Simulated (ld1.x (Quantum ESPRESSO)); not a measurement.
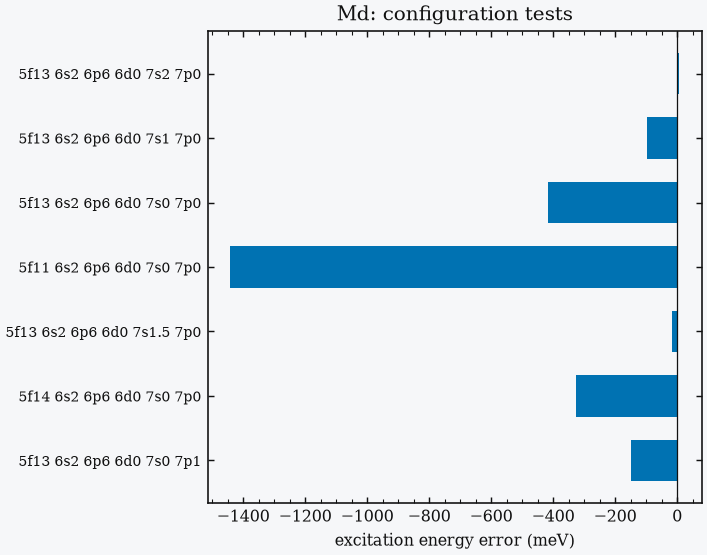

*Errors, all-electron minus pseudo, of the energies of valence configurations relative to the unpolarised reference 5f13 6s2 6p6 6d0.5 7s1.5 7p0.*

- Worst configuration: 5f11 6s2 6p6 6d0 7s0 7p0 (charge +4): the error is -1442 meV on an all-electron energy of +89.91 eV relative to the reference, or 1.6 %.
- Errors in meV: 5f13 6s2 6p6 6d0 7s2 7p0: +6.8; 5f13 6s2 6p6 6d0 7s1 7p0: -96; 5f13 6s2 6p6 6d0 7s0 7p0: -417; 5f11 6s2 6p6 6d0 7s0 7p0: -1442; 5f13 6s2 6p6 6d0 7s1.5 7p0: -17; 5f14 6s2 6p6 6d0 7s0 7p0: -325; 5f13 6s2 6p6 6d0 7s0 7p1: -148.
- Configurations within 10 meV and within 50 meV: 1 and 2 of 7.

## Pseudopotential generation for Md (part 1 of 2)

System: mendelevium (Md, Z = 101), core [Xe] 4f14 5d10, reference valence 5f13 6s2 6p6 6d0.5 7s1.5 7p0, valence charge 23.
Method: RRKJ potential, PBE, scalar-relativistic, made with ld1.x (Quantum ESPRESSO) 7.5.

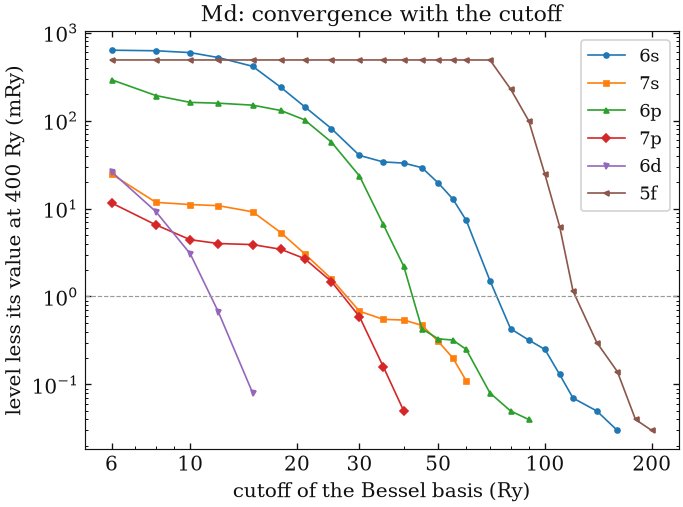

*The pseudo-atom Hamiltonian at the reference potential is diagonalised in spherical Bessel functions (20 bohr box) up to the cutoff. Curves: distance of each valence level from its value at 400 Ry.*

- Hardest occupied shell: 5f: its level needs 140 Ry to come within 1 mRy, against 80 Ry for 6s.
- Cutoffs from which each level stays within 1 mRy: 6s: 80 Ry; 7s: 30 Ry; 6p: 45 Ry; 7p: 30 Ry; 6d: 12 Ry; 5f: 140 Ry.
- Cutoffs for 10 and 1 mRy in the occupation-weighted sum of levels: 140 Ry and 180 Ry, on the ladder of cutoffs that was run.

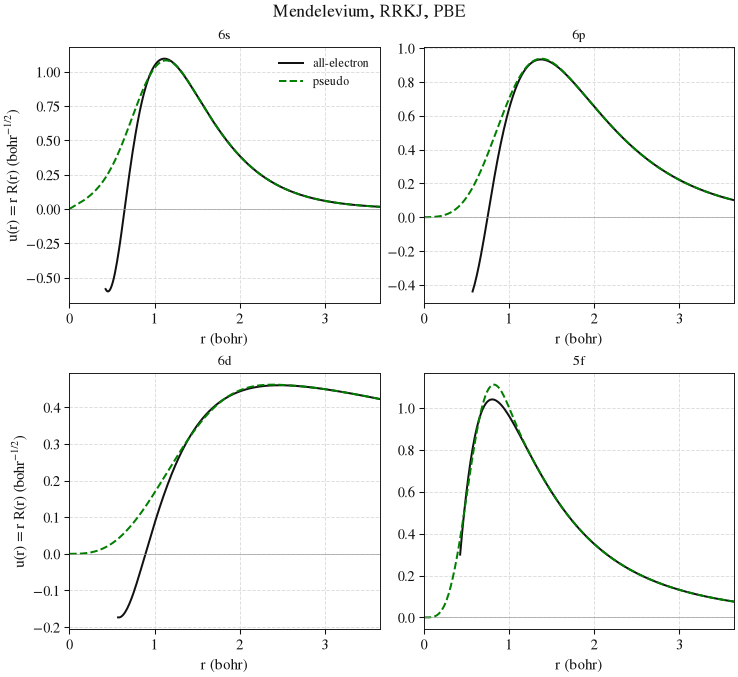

*Partial waves u(r) = r R(r), all-electron (solid) and pseudo (dashed). The innermost oscillations of some all-electron curves aren't drawn. Reference configuration 5f13 6s2 6p6 6d0.5 7s1.5 7p0.*

- Matching radii: 6s at 1.55 bohr; 6p at 1.80 bohr; 6d at 2.80 bohr; 5f at 1.30 bohr. The curves merge smoothly, so the plot gives these only roughly.
- Nodes of the pseudo-waves: 6s has no node; 6p has no node; 6d has no node; 5f has no node.

These pictures come from the run below.

### Input
```
 &input
   title='Md', zed=101., rel=1, dft='PBE', iswitch=3,
   config='[Rn] 5f13 6d0.5 7s1.5 7p0',
   nld=4, rlderiv=3.05, eminld=-7.0, emaxld=5.0, deld=0.02
 /
 &inputp
   pseudotype=2, tm=.false., rho0=0.02, lloc=-2, rcloc=2.30,
   nlcc=.true., rcore=0.60,
   file_pseudopw='Md.UPF', file_wfcaegen='ae.wfc', file_wfcncgen='nc.wfc', file_beta='beta', file_chi='chi'
 /
4
6S  1  0   2.00   0.00  1.55  1.55  0.0
6P  2  1   6.00   0.00  1.80  1.80  0.0
6D  3  2   0.50   0.00  2.80  2.80  0.0
5F  4  3  13.00   0.00  1.30  1.30  0.0
 &test
   configts(1)='5f13 6s2 6p6 6d0.5 7s1.5 7p0'
 /
```

### Input of the test run
```
 &input
   title='Md', zed=101., rel=1, dft='PBE', iswitch=2,
   config='[Rn] 5f13 6d0.5 7s1.5 7p0'
 /
 &test
   file_pseudo='Md.UPF', nconf=8,
   configts(1)='5f13 6s2 6p6 6d0.5 7s1.5 7p0',
   configts(2)='5f13 6s2 6p6 6d0 7s2 7p0',
   configts(3)='5f13 6s2 6p6 6d0 7s1 7p0',
   configts(4)='5f13 6s2 6p6 6d0 7s0 7p0',
   configts(5)='5f11 6s2 6p6 6d0 7s0 7p0',
   configts(6)='5f13 6s2 6p6 6d0 7s1.5 7p0',
   configts(7)='5f14 6s2 6p6 6d0 7s0 7p0',
   configts(8)='5f13 6s2 6p6 6d0 7s0 7p1'
 /
```

Launched with:
```bash
ld1.x < Md.in > Md.out
```

### The program's output
```
     Program LD1 v.7.5
     --------------------------- All-electron run ----------------------------

     Md
     scalar relativistic calculation

     atomic number is101.00
     dft =PBE   lsd =0 sic =0 latt =0  beta=0.20 tr2=1.0E-14
     Exchange-correlation= PBE
                           (   1   4   3   4   0   0   0)
     mesh =1299 r(mesh) = 100.47204 a.u. xmin = -7.00 dx = 0.01250
     1 Ry =  13.60569312 eV, c = 137.03599908

     n l     nl                  e(Ry)          e(Ha)          e(eV)
     1 0     1S 1( 2.00)    -10781.7228     -5390.8614   -146692.8120
     2 0     2S 1( 2.00)     -2091.8043     -1045.9021    -28460.4474
     2 1     2P 1( 6.00)     -1668.0209      -834.0105    -22694.5810
     3 0     3S 1( 2.00)      -543.1659      -271.5830     -7390.1488
     3 1     3P 1( 6.00)      -428.1616      -214.0808     -5825.4355
     4 0     4S 1( 2.00)      -145.4703       -72.7352     -1979.2246
     4 1     4P 1( 6.00)      -108.1247       -54.0623     -1471.1111
     3 2     3D 1(10.00)      -343.6558      -171.8279     -4675.6751
     5 0     5S 1( 2.00)       -33.4767       -16.7384      -455.4740
     5 1     5P 1( 6.00)       -21.4870       -10.7435      -292.3457
     4 2     4D 1(10.00)       -75.9189       -37.9595     -1032.9299
     6 0     6S 1( 2.00)        -4.5691        -2.2845       -62.1652
     5 2     5D 1(10.00)       -10.4126        -5.2063      -141.6707
     4 3     4F 1(14.00)       -43.5582       -21.7791      -592.6395
     6 1     6P 1( 6.00)        -1.8687        -0.9344       -25.4256
     5 3     5F 1(13.00)        -0.4080        -0.2040        -5.5506
     6 2     6D 1( 0.50)        -0.0401        -0.0200        -0.5453
     7 0     7S 1( 1.50)        -0.3124        -0.1562        -4.2511
     7 1     7P 1( 0.00)        -0.0722        -0.0361        -0.9817

     final scf error:  2.3E-15 reached in  41 iterations

     Etot =  -71307.867295 Ry,  -35653.933648 Ha, -970192.959672 eV

     Ekin =   88187.704586 Ry,   44093.852293 Ha, 1199854.845816 eV
     Encl = -184545.822344 Ry,  -92272.911172 Ha,-2510873.825944 eV
     Eh   =   26173.283531 Ry,   13086.641766 Ha,  356105.663748 eV
     Exc  =   -1123.033068 Ry,    -561.516534 Ha,  -15279.643292 eV

     normalization and overlap integrals

     s(1S/1S) =  1.000000  <r> =   0.0118  <r2> =    0.0002  r(max) =   0.0067
     s(2S/2S) =  1.000000  <r> =   0.0494  <r2> =    0.0029  r(max) =   0.0412
     s(2P/2P) =  1.000000  <r> =   0.0475  <r2> =    0.0028  r(max) =   0.0368
     s(3S/3S) =  1.000000  <r> =   0.1278  <r2> =    0.0188  r(max) =   0.1176
     s(3P/3P) =  1.000000  <r> =   0.1346  <r2> =    0.0211  r(max) =   0.1237
     s(4S/4S) =  1.000000  <r> =   0.2743  <r2> =    0.0849  r(max) =   0.2618
     s(4P/4P) =  1.000000  <r> =   0.3003  <r2> =    0.1023  r(max) =   0.2858
     s(3D/3D) =  1.000000  <r> =   0.1231  <r2> =    0.0177  r(max) =   0.1013
     s(5S/5S) =  1.000000  <r> =   0.5552  <r2> =    0.3445  r(max) =   0.5339
     s(5P/5P) =  1.000000  <r> =   0.6321  <r2> =    0.4484  r(max) =   0.5974
     s(4D/4D) =  1.000000  <r> =   0.3102  <r2> =    0.1105  r(max) =   0.2893
     s(6S/6S) =  1.000000  <r> =   1.2268  <r2> =    1.6844  r(max) =   1.1161
     s(5D/5D) =  1.000000  <r> =   0.7293  <r2> =    0.6041  r(max) =   0.6686
     s(4F/4F) =  1.000000  <r> =   0.2995  <r2> =    0.1041  r(max) =   0.2460
     s(6P/6P) =  1.000000  <r> =   1.5882  <r2> =    2.8585  r(max) =   1.3804
     s(5F/5F) =  1.000000  <r> =   1.0905  <r2> =    1.4968  r(max) =   0.8064
     s(6D/6D) =  1.000000  <r> =   4.6031  <r2> =   28.9055  r(max) =   2.4532
     s(7S/7S) =  1.000000  <r> =   3.8020  <r2> =   16.5418  r(max) =   3.1499
     s(7P/7P) =  1.000000  <r> =   6.5502  <r2> =   50.3648  r(max) =   5.0651

     ------------------------ End of All-electron run ------------------------

     --------------------- Generating NC pseudopotential ---------------------

      Generating local potential from pseudized AE potential:
      Matching radius rcloc =   2.3000
      Enforcing V''(0)=0 (lloc=-2)

      Local pseudo, rcloc= 2.305 Estimated cut-off energy=     6.18 Ry

      Computing core charge for nlcc:

       r > 0.60 : true rho core
       r < 0.60 : rho core = a sin(br)/r    a=  89.50  b=   3.71

      Integrated core pseudo-charge :  27.33

      Wfc   6S  rcut= 1.545  Estimated cut-off energy=       21.69 Ry
      Using 4 Bessel functions for this wfc, rho(0) = 0.020
      This function has    0 nodes for 0 < r <    1.545

      Wfc   6P  rcut= 1.795  Estimated cut-off energy=       55.56 Ry
      This function has    0 nodes for 0 < r <    1.795

      Wfc   6D  rcut= 2.815  Estimated cut-off energy=       29.06 Ry
      This function has    0 nodes for 0 < r <    2.815

      Wfc   5F  rcut= 1.297  Estimated cut-off energy=      176.45 Ry
      This function has    0 nodes for 0 < r <    1.297

     ------------------- End of pseudopotential generation -------------------

     --------------------------- All-electron run ----------------------------

     Md
     scalar relativistic calculation

     atomic number is101.00
     dft =PBE   lsd =0 sic =0 latt =0  beta=0.20 tr2=1.0E-14
     Exchange-correlation= PBE
                           (   1   4   3   4   0   0   0)
     mesh =1299 r(mesh) = 100.47204 a.u. xmin = -7.00 dx = 0.01250
     1 Ry =  13.60569312 eV, c = 137.03599908

     n l     nl                  e(Ry)          e(Ha)          e(eV)
     1 0     1S 1( 2.00)    -10781.7228     -5390.8614   -146692.8120
     2 0     2S 1( 2.00)     -2091.8043     -1045.9021    -28460.4474
     2 1     2P 1( 6.00)     -1668.0209      -834.0105    -22694.5810
     3 0     3S 1( 2.00)      -543.1659      -271.5830     -7390.1488
     3 1     3P 1( 6.00)      -428.1616      -214.0808     -5825.4355
     4 0     4S 1( 2.00)      -145.4703       -72.7352     -1979.2246
     4 1     4P 1( 6.00)      -108.1247       -54.0623     -1471.1111
     3 2     3D 1(10.00)      -343.6558      -171.8279     -4675.6751
     5 0     5S 1( 2.00)       -33.4767       -16.7384      -455.4740
     5 1     5P 1( 6.00)       -21.4870       -10.7435      -292.3457
     4 2     4D 1(10.00)       -75.9189       -37.9595     -1032.9299
     6 0     6S 1( 2.00)        -4.5691        -2.2845       -62.1652
     5 2     5D 1(10.00)       -10.4126        -5.2063      -141.6707
     4 3     4F 1(14.00)       -43.5582       -21.7791      -592.6395
     6 1     6P 1( 6.00)        -1.8687        -0.9344       -25.4256
     5 3     5F 1(13.00)        -0.4080        -0.2040        -5.5506
     6 2     6D 1( 0.50)        -0.0401        -0.0200        -0.5453
     7 0     7S 1( 1.50)        -0.3124        -0.1562        -4.2511
     7 1     7P 1( 0.00)        -0.0722        -0.0361        -0.9817

     final scf error:  2.3E-15 reached in  41 iterations

     Etot =  -71307.867295 Ry,  -35653.933648 Ha, -970192.959672 eV

     Ekin =   88187.704586 Ry,   44093.852293 Ha, 1199854.845816 eV
     Encl = -184545.822344 Ry,  -92272.911172 Ha,-2510873.825944 eV
     Eh   =   26173.283531 Ry,   13086.641766 Ha,  356105.663748 eV
     Exc  =   -1123.033068 Ry,    -561.516534 Ha,  -15279.643292 eV

     normalization and overlap integrals

     s(1S/1S) =  1.000000  <r> =   0.0118  <r2> =    0.0002  r(max) =   0.0067
     s(2S/2S) =  1.000000  <r> =   0.0494  <r2> =    0.0029  r(max) =   0.0412
     s(2P/2P) =  1.000000  <r> =   0.0475  <r2> =    0.0028  r(max) =   0.0368
     s(3S/3S) =  1.000000  <r> =   0.1278  <r2> =    0.0188  r(max) =   0.1176
     s(3P/3P) =  1.000000  <r> =   0.1346  <r2> =    0.0211  r(max) =   0.1237
     s(4S/4S) =  1.000000  <r> =   0.2743  <r2> =    0.0849  r(max) =   0.2618
     s(4P/4P) =  1.000000  <r> =   0.3003  <r2> =    0.1023  r(max) =   0.2858
     s(3D/3D) =  1.000000  <r> =   0.1231  <r2> =    0.0177  r(max) =   0.1013
     s(5S/5S) =  1.000000  <r> =   0.5552  <r2> =    0.3445  r(max) =   0.5339
     s(5P/5P) =  1.000000  <r> =   0.6321  <r2> =    0.4484  r(max) =   0.5974
     s(4D/4D) =  1.000000  <r> =   0.3102  <r2> =    0.1105  r(max) =   0.2893
     s(6S/6S) =  1.000000  <r> =   1.2268  <r2> =    1.6844  r(max) =   1.1161
     s(5D/5D) =  1.000000  <r> =   0.7293  <r2> =    0.6041  r(max) =   0.6686
     s(4F/4F) =  1.000000  <r> =   0.2995  <r2> =    0.1041  r(max) =   0.2460
     s(6P/6P) =  1.000000  <r> =   1.5882  <r2> =    2.8585  r(max) =   1.3804
     s(5F/5F) =  1.000000  <r> =   1.0905  <r2> =    1.4968  r(max) =   0.8064
     s(6D/6D) =  1.000000  <r> =   4.6031  <r2> =   28.9055  r(max) =   2.4532
     s(7S/7S) =  1.000000  <r> =   3.8020  <r2> =   16.5418  r(max) =   3.1499
     s(7P/7P) =  1.000000  <r> =   6.5502  <r2> =   50.3648  r(max) =   5.0651

     ------------------------ End of All-electron run ------------------------

     Computing logarithmic derivative in   3.05307
     Computing logarithmic derivative in   3.05307
     Computing the partial wave expansion
     R is outside the sphere for l=    0 j= 0.00
     R is outside the sphere for l=    1 j= 0.00
     R is outside the sphere for l=    2 j= 0.00
     R is outside the sphere for l=    3 j= 0.00

     ---------------------- Testing the pseudopotential ----------------------

     Md
     scalar relativistic calculation

     atomic number is101.00   valence charge is 23.00
     dft =PBE   lsd =0 sic =0 latt =0  beta=0.20 tr2=1.0E-14
     mesh =1299 r(mesh) = 100.47204 xmin = -7.00 dx = 0.01250

     n l     nl             e AE (Ry)        e PS (Ry)    De AE-PS (Ry)
     4 3     5F   1(13.00)       -0.40796       -0.40796        0.00000
     1 0     6S   1( 2.00)       -4.56905       -4.56905       -0.00000
     2 1     6P   1( 6.00)       -1.86875       -1.86875        0.00000
     3 2     6D   1( 0.50)       -0.04008       -0.04008       -0.00000
     2 0     7S   1( 1.50)       -0.31245       -0.31360        0.00115
     3 1     7P   1( 0.00)       -0.07216       -0.07177       -0.00038

     eps = 8.9E-15  iter = 22

     Etot =  -71307.867295 Ry,  -35653.933648 Ha, -970192.959672 eV
     Etotps =  -448.171936 Ry,    -224.085968 Ha,   -6097.689824 eV

     Ekin =     258.451033 Ry,     129.225516 Ha,    3516.405438 eV
     Encl =    -710.384493 Ry,    -355.192247 Ha,   -9665.273415 eV
     Ehrt =     343.785618 Ry,     171.892809 Ha,    4677.441621 eV
     Ecxc =    -130.986329 Ry,     -65.493165 Ha,   -1782.159798 eV
     (Ecc =     -84.717524 Ry,     -42.358762 Ha,   -1152.640634 eV)
     Epseu=    -209.037764 Ry,    -104.518882 Ha,   -2844.103669 eV

     ---------------------- End of pseudopotential test ----------------------
```

### Output of the test run (extracts)
```
     ---------------------- Testing the pseudopotential ----------------------

     Md
     scalar relativistic calculation

     atomic number is101.00   valence charge is 23.00
     dft =PBE   lsd =0 sic =0 latt =0  beta=0.20 tr2=1.0E-14
     mesh =1299 r(mesh) = 100.47204 xmin = -7.00 dx = 0.01250

     n l     nl             e AE (Ry)        e PS (Ry)    De AE-PS (Ry)
     4 3     5F   1(13.00)       -0.40796       -0.40796        0.00000
     1 0     6S   1( 2.00)       -4.56905       -4.56905       -0.00000
     2 1     6P   1( 6.00)       -1.86875       -1.86875        0.00000
     3 2     6D   1( 0.50)       -0.04008       -0.04008       -0.00000
     2 0     7S   1( 1.50)       -0.31245       -0.31360        0.00115
     3 1     7P   1( 0.00)       -0.07216       -0.07177       -0.00038

     eps = 2.4E-15  iter = 21

     Etot =  -71307.867295 Ry,  -35653.933648 Ha, -970192.959673 eV
     Etotps =  -448.171934 Ry,    -224.085967 Ha,   -6097.689803 eV

     Ekin =     258.451036 Ry,     129.225518 Ha,    3516.405490 eV
     Encl =    -710.384493 Ry,    -355.192246 Ha,   -9665.273406 eV
     Ehrt =     343.785618 Ry,     171.892809 Ha,    4677.441615 eV
     Ecxc =    -130.986329 Ry,     -65.493165 Ha,   -1782.159800 eV
     (Ecc =     -84.717524 Ry,     -42.358762 Ha,   -1152.640634 eV)
     Epseu=    -209.037766 Ry,    -104.518883 Ha,   -2844.103702 eV

     ---------------------- End of pseudopotential test ----------------------

     ---------------------- Testing the pseudopotential ----------------------

     Md
     scalar relativistic calculation

     atomic number is101.00   valence charge is 23.00
     dft =PBE   lsd =0 sic =0 latt =0  beta=0.20 tr2=1.0E-14
     mesh =1299 r(mesh) = 100.47204 xmin = -7.00 dx = 0.01250

     n l     nl             e AE (Ry)        e PS (Ry)    De AE-PS (Ry)
     4 3     5F   1(13.00)       -0.39584       -0.39295       -0.00290
     1 0     6S   1( 2.00)       -4.55781       -4.55614       -0.00168
     2 1     6P   1( 6.00)       -1.85631       -1.85559       -0.00072
     3 2     6D   1( 0.00)       -0.02714       -0.02673       -0.00041
     2 0     7S   1( 2.00)       -0.30032       -0.29993       -0.00039
     3 1     7P   1( 0.00)       -0.05948       -0.05958        0.00010

     eps = 1.2E-15  iter = 20

     Etot =  -71308.003404 Ry,  -35654.001702 Ha, -970194.811524 eV
     Etotps =  -448.308545 Ry,    -224.154272 Ha,   -6099.548482 eV
     dEtot_ae =      -0.136108 Ry
     dEtot_ps =      -0.136610 Ry,   Delta E=       0.000502 Ry

     Ekin =     258.218419 Ry,     129.109209 Ha,    3513.240565 eV
     Encl =    -710.654413 Ry,    -355.327207 Ha,   -9668.945864 eV
     Ehrt =     344.106284 Ry,     172.053142 Ha,    4681.804497 eV
     Ecxc =    -131.014653 Ry,     -65.507326 Ha,   -1782.545163 eV
     (Ecc =     -84.717524 Ry,     -42.358762 Ha,   -1152.640634 eV)
     Epseu=    -208.964181 Ry,    -104.482090 Ha,   -2843.102517 eV

     ---------------------- End of pseudopotential test ----------------------

     ---------------------- Testing the pseudopotential ----------------------

     Md
     scalar relativistic calculation

     atomic number is101.00   valence charge is 23.00
     dft =PBE   lsd =0 sic =0 latt =0  beta=0.20 tr2=1.0E-14
     mesh =1299 r(mesh) = 100.47204 xmin = -7.00 dx = 0.01250

     n l     nl             e AE (Ry)        e PS (Ry)    De AE-PS (Ry)
     4 3     5F   1(13.00)       -0.90495       -0.91072        0.00577  !
     1 0     6S   1( 2.00)       -5.07007       -5.07572        0.00565  !
     2 1     6P   1( 6.00)       -2.36702       -2.37290        0.00588  !
     3 2     6D   1( 0.00)       -0.44853       -0.45930        0.01077  !
     2 0     7S   1( 1.00)       -0.71145       -0.72674        0.01529  !
     3 1     7P   1( 0.00)       -0.37841       -0.39429        0.01588  !

     eps = 5.6E-15  iter = 17

     Etot =  -71307.502977 Ry,  -35653.751488 Ha, -970188.002869 eV
     Etotps =  -447.800572 Ry,    -223.900286 Ha,   -6092.637168 eV
     dEtot_ae =       0.364318 Ry
     dEtot_ps =       0.371362 Ry,   Delta E=      -0.007043 Ry

     Ekin =     258.574629 Ry,     129.287315 Ha,    3518.087055 eV
     Encl =    -698.752254 Ry,    -349.376127 Ha,   -9507.008733 eV
     Ehrt =     332.525343 Ry,     166.262671 Ha,    4524.237770 eV
     Ecxc =    -130.623456 Ry,     -65.311728 Ha,   -1777.222664 eV
     (Ecc =     -84.717524 Ry,     -42.358762 Ha,   -1152.640634 eV)
     Epseu=    -209.524834 Ry,    -104.762417 Ha,   -2850.730595 eV

     ---------------------- End of pseudopotential test ----------------------
```

(Continued in part 2.) Outcome of the run: generated.

Run time: the calculation behind this took 4.6 s of wall time on one thread (processor not recorded).
